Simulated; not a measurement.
# Band structure of MoSi₂N₄ bilayer

MoSi₂N₄ bilayer, a = 2.866 Å in the plane. The bands below were computed with LDA (a plane-wave cutoff of 420 eV and 18 × 18 × 1 k-points). Zero is the top of the valence band.

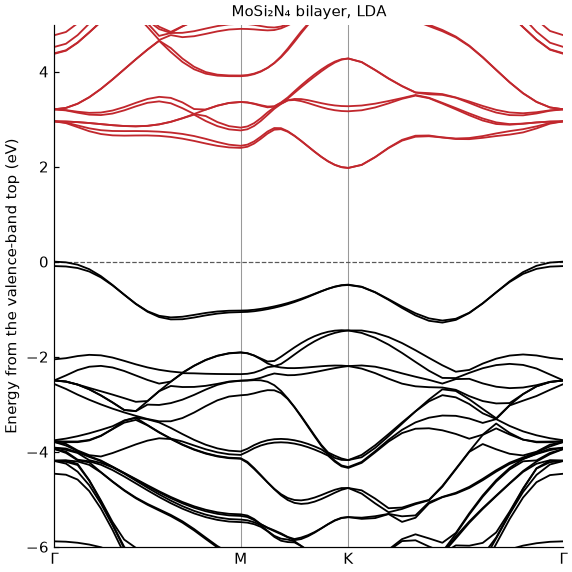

## Exercises

1. Where on the path is the highest filled state?
2. Where is the bottom of the conduction band?
3. Is the gap on this path direct, and how large is it?

## Answers

1. At Γ.
2. At K.
3. Indirect, 1.97 eV; the smallest vertical gap is 2.46 eV.

LDA as a rule gives too small a gap, so the measured one is probably larger. Spin–orbit coupling isn't included.

Cost of the run (SCF, bands and DOS, LDA, Si2MoN4, 14 atoms, k-mesh 18×18×1, cutoff 420 eV): 57 s of wall time on 4 threads of Arm Neoverse V2, shared host.
